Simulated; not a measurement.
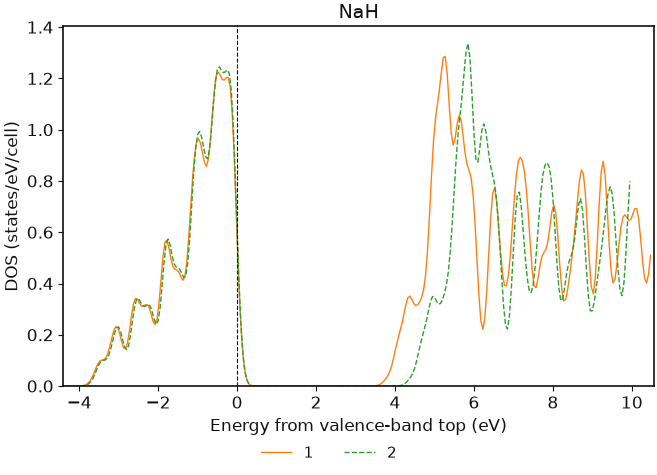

Total densities of states of NaH, space group I4/mmm (No. 139), 2 atoms in the cell, rocksalt type, biaxial (xy) strain −0.3%, by two methods on the same cell. The curves are built from the levels of the k mesh with Gaussians 0.3 eV wide, which also blur the band edges. Each is counted from its own valence-band top.

Which curve is which? The methods: PBE, r2SCAN.

1 is PBE; 2 is r2SCAN. PBE gives a gap of 3.83 eV and r2SCAN gives a gap of 4.43 eV.

Settings. PBE: DFT, PBE, plane waves, PAW, no spin polarisation, 10×10×10 k mesh, 420 eV cutoff. r2SCAN: DFT, r2SCAN, plane waves, PAW, no spin polarisation, 10×10×10 k mesh, 500 eV cutoff.

Wall times with 2 atoms in the input: PBE single point, 0.76 s; r2SCAN single point, 1.7 s. They ran on 4 threads (processor not recorded). This isn't a like-for-like benchmark. The program was a development build.
